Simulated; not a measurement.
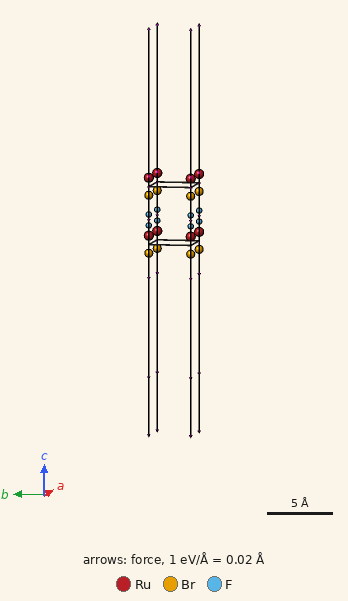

Starting geometry of a crystal of RuBrF2 (a generated structure, set up in P4mm) (coarse preliminary run) with the computed forces as purple arrows. The picture is a ball-and-stick view of the cell of the calculation, seen from a free direction.

All numbers below come from an electronic-structure code, DFT PBE, scalar-relativistic, plane waves, PAW.

The input:
```yaml
crystal:
  lattice:
    - [3.32420149, 0.0, 0.0]
    - [0.0, 3.32420149, 0.0]
    - [0.0, 0.0, 4.53172348]
  atoms:
    - { symbol: Ru, position: [0.0, 0.0, 0.15354863], spin: 1.0 }
    - { symbol: Br, position: [0.0, 0.0, 0.85100686] }
    - { symbol: F, position: [0.0, 0.0, 0.33118155] }
    - { symbol: F, position: [0.0, 0.0, 0.5202087] }
basis:
  ecutwfc: 420
kpoints:
  mp_grid: { grid: [6, 6, 4] }
hamiltonian:
  xc: pbe
scf:
  occupations: { method: gaussian, width: 0.1 }
  lower_state_search: "off"
output:
  forces: true
  stress: true
  eigenvalues: true
  populations: true
magnetization:
  spin_polarized: true
relax:
  adjacent_minimum: "off"
  f_tol: 0.04
  max_steps: 70
  cell: { stress_tol: 0.4 }
```

Launched with:
```bash
dft run input.yaml --threads 1 --pin off --max-ram 2560MiB --backend cpu --events-out ev --progress --plain --runs-dir out
```

Q: Is this structure relaxed? If not, where do the atoms go?

A: It isn't relaxed: the largest force vector, on Ru1, is 789.46 eV/Å. The final displacements have little in common with the starting forces (cosine between the two patterns 0.24). After 31 accepted moves (36 points after the start) the energy has fallen by 63999 meV per atom. The largest force component goes from 790 to 0.011 eV/Å. Pressure: 1212.67 GPa at the start and 0.10 GPa at the end. The line search rejected the trial step at point 16 of the run. At 4 points the geometry stayed and the basis and grid were re-selected for the new cell (energy shift of 1491 meV per atom at most each time). F4 moves most relative to the cell: 0.93 Å along +c. By element the largest moves are F 0.93 Å, Ru 0.49 Å, Br 0.15 Å. The volume changes by +41.2 %, with a = b 3.324 → 2.761 Å (−17.0 %), c 4.532 → 9.278 Å (+104.7 %). Near-neighbour distances that change, for instance: Ru1–F4 1.662 → 4.824 Å, Br2–F3 2.356 → 4.963 Å, Br2–F3 (another image) 2.176 → 4.315 Å, F3–F4 0.857 → 2.972 Å. Bonds break: F3–F4 (0.86 → 2.97 Å), Ru1–F4 (1.66 → 4.82 Å). The space group stays P4mm (No. 99). The program noted that the starting moments weren't kept. The run may lie on a higher electronic state than the lowest, so the end point isn't shown to be the ground-state structure. Cost: 10 min on 1 thread of Intel(R) Xeon(R) Processor @ 2.70GHz, with other jobs on the host, peak memory 0.45 GiB.
